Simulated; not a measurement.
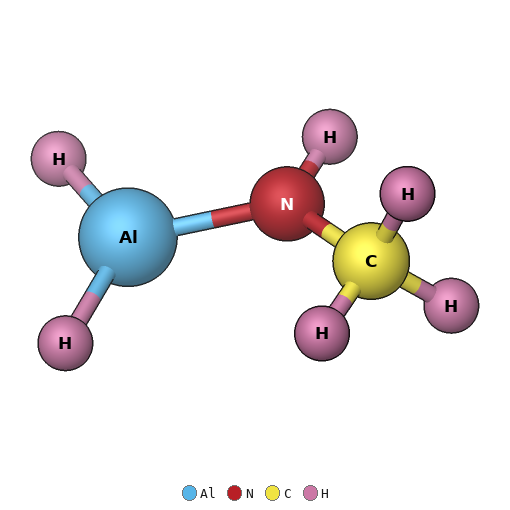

Ball-and-stick drawing of a structure. Every bond is drawn as one stick, whatever its order.

The computed structure is the end point of a PBE0-D4/def2-TZVP optimisation.

**Count the atoms of each element.**

CH₆AlN, 9 atoms: 1 carbon, 6 hydrogen, 1 aluminium and 1 nitrogen.

**What is the point group of this geometry?**

Cs.

**How many bonds of each kind are drawn?**

3 C–H, 2 Al–H, 1 Al–N, 1 C–N, 1 N–H. Sticks follow a distance rule.

**How many atoms are distinct by symmetry?**

8: 1 Al, 1 N, 1 C, 1 H, 1 H, 1 H, 1 H, 2 H.

The PBE0-D4/def2-TZVP relaxation behind this (9 atoms in its input) took 10 s of wall time on 4 threads of Arm Neoverse V2. The host was shared with other jobs. The program was a development build.
